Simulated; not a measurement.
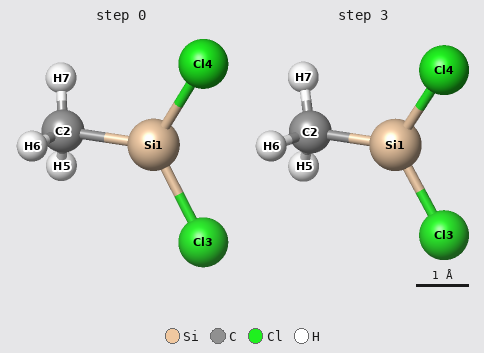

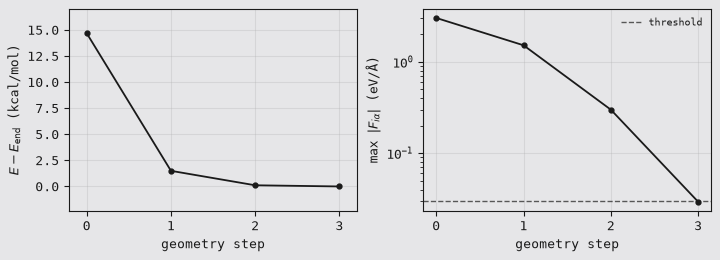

First and last geometry of a relaxation of CH$_{3}$Cl$_{2}$Si (charge +1), with the history of the run. Style: ball-and-stick. Shown from a free direction.



These are results of RKS PBE-D4/def2-SVP, not measurements.

The input:
```yaml
crystal:
  periodic: [false, false, false]
  atoms:
    - {symbol: Si, position_ang: [0.371161, -0.899039, 0.282746]}
    - {symbol: C, position_ang: [-0.335482, 0.815703, -0.306910]}
    - {symbol: Cl, position_ang: [-0.930741, -2.546862, 0.638595]}
    - {symbol: Cl, position_ang: [2.451666, -1.143672, 0.668171]}
    - {symbol: H, position_ang: [-1.201171, 0.568086, -0.866257]}
    - {symbol: H, position_ang: [-0.535753, 1.251212, 0.638512]}
    - {symbol: H, position_ang: [0.464937, 1.266336, -0.835928]}
basis:
  gaussian: {orbitals: def2-SVP}
total_charge: 1
hamiltonian: {xc: pbe, dispersion: d4}
relax: {f_tol: 0.03, max_steps: 250}
```

Launched with:
```bash
dft run in.yaml --threads 2 --pin off --events-out ev --progress --plain --max-ram 4352MiB
```

Question: Did the run converge, and what did it change?

Answer: It converged. Over 3 geometry steps the energy falls by 14.7 kcal/mol. The largest force component goes from 3 to 0.029 eV/Å. The largest moves after the best rigid fit, 0.14 Å, are those of Cl3 and Cl4. By element the largest moves are Cl 0.14 Å, C 0.12 Å, H 0.06 Å, Si 0.01 Å. Among the contacts that change: Si1–Cl3 2.130 → 1.995 Å, Si1–C2 1.946 → 1.830 Å, C2–H6 1.060 → 1.115 Å, C2–H5 1.060 → 1.110 Å. Among the angles between lasting bonds that change: Si1–C2–H6 99.2° → 107.7°, H5–C2–H6 114.4° → 108.7°, Si1–C2–H5 104.5° → 110.0°. Cost: 5.5 s on 2 threads of Arm Neoverse V2, on a shared host.
